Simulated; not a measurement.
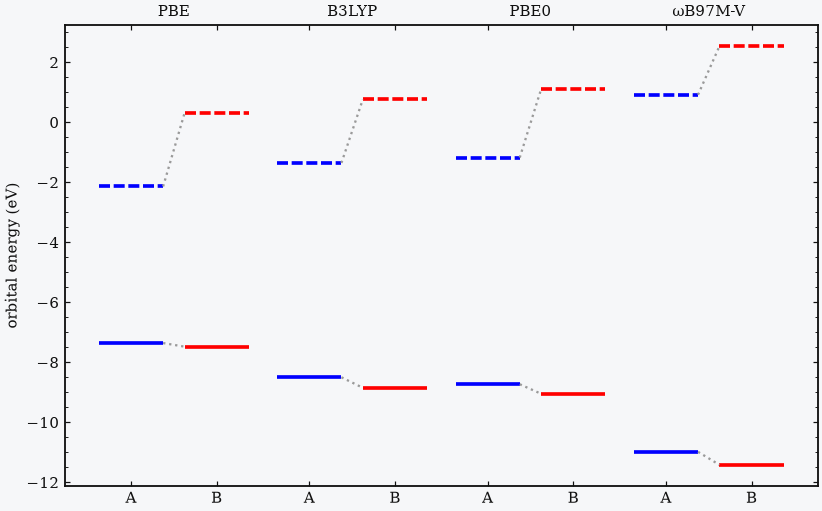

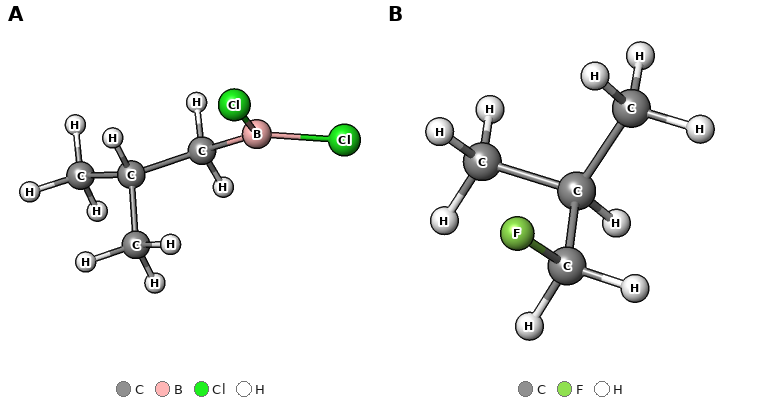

One change: A, C₄H₉BCl₂ (SMILES CC(C)CB(Cl)Cl), becomes B, C₄H₉F (SMILES CC(C)CF). BCl₂ (bound through B) on C is replaced by F. HOMO (solid) and LUMO (dashed) computed in def2-TZVPP at PBE0-D4/def2-TZVP geometries, both minima by their frequencies, gas phase. Empty levels above zero depend strongly on the basis.

**What does the change do to HOMO and LUMO?**

PBE: the HOMO falls by 0.12 eV, the LUMO rises by 2.44 eV, and the separation goes from 5.22 to 7.78 eV. B3LYP: the HOMO falls by 0.35 eV, the LUMO rises by 2.12 eV, and the separation goes from 7.15 to 9.61 eV. PBE0: the HOMO falls by 0.32 eV, the LUMO rises by 2.28 eV, and the separation goes from 7.56 to 10.16 eV. ωB97M-V: the HOMO falls by 0.43 eV, the LUMO rises by 1.62 eV, and the separation goes from 11.90 to 13.96 eV.

**Do the functionals agree on the effect?**

They agree on the direction for both levels; the HOMO shift lies between −0.43 and −0.12 eV and the LUMO shift between 1.62 and 2.44 eV, while the separations themselves differ by up to 6.7 eV between functionals.

Caveats: one conformer of each flexible molecule.
